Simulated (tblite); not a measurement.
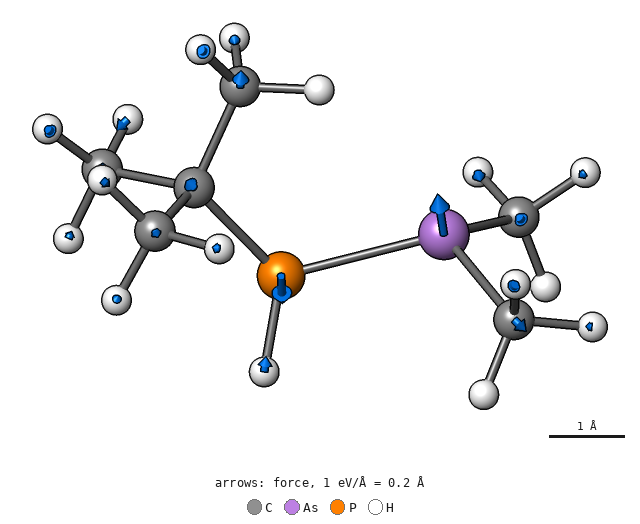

Starting geometry of C6H16AsP with the computed forces as blue arrows. A ball-and-stick model, seen from a free direction.

Method: tblite, GFN2-xTB geometry optimisation, gas phase. 

**What follows when this structure is relaxed?**

It isn't relaxed: the largest force vector, on the As atom, is 3.42 eV/Å. The final displacements have little in common with the starting forces (cosine between the two patterns 0.13). An H atom moves most after the best rigid fit: 2.12 Å. By element the largest moves are H 2.12 Å, C 1.15 Å, As 0.88 Å, P 0.19 Å. Some distances before and after: H–P 1.456 → 1.403 Å, C–H 1.130 → 1.089 Å, C–P 1.861 → 1.897 Å, C–H 1.111 → 1.090 Å. Among the angles between lasting bonds that change: C–As–P 114.4° → 93.7°, C–As–P 113.9° → 95.6°, C–As–C 111.8° → 95.9°. Among other motions, groups turn about C–C by about 30°, C–P by about 30°. Over 200 geometry steps the energy falls by 43.8 kcal/mol.
